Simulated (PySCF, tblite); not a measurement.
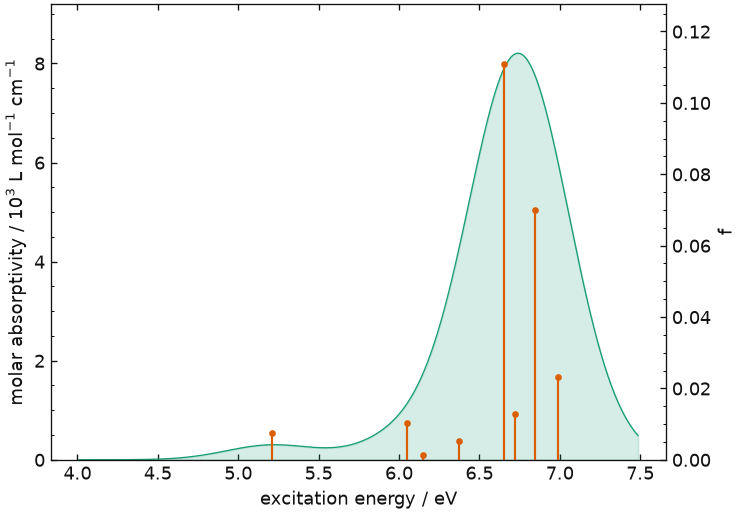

Vertical TDDFT excitations, CAM-B3LYP/def2-SVPD in PySCF 2.14.0, at a GFN2-xTB geometry (a minimum by its frequencies), gas phase. The lowest 8 singlet states are shown; each is broadened by a Gaussian of 1/e half-width 0.40 eV. Sticks give oscillator strengths (right axis).

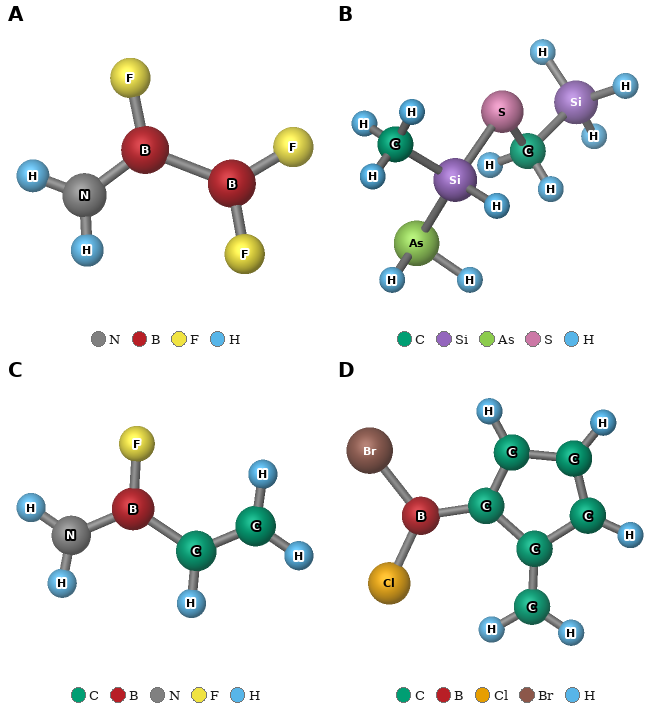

Whose absorption spectrum is this? The candidates are drawn in the second picture.

Answer. Structure B, C₂H₁₁AsSSi₂, SMILES C[Si@@H]([AsH2])SC[SiH3]. Its lowest singlet lies at 5.21 eV (f = 0.007) and the brightest of those computed is S5 at 6.65 eV (186 nm), f = 0.111, mixed, the largest part being HOMO−1 → LUMO (35 %).

Caveats: the tight-binding geometry is rougher than a DFT one and adds to the error; one conformer of a flexible molecule; core orbitals are frozen in the response.
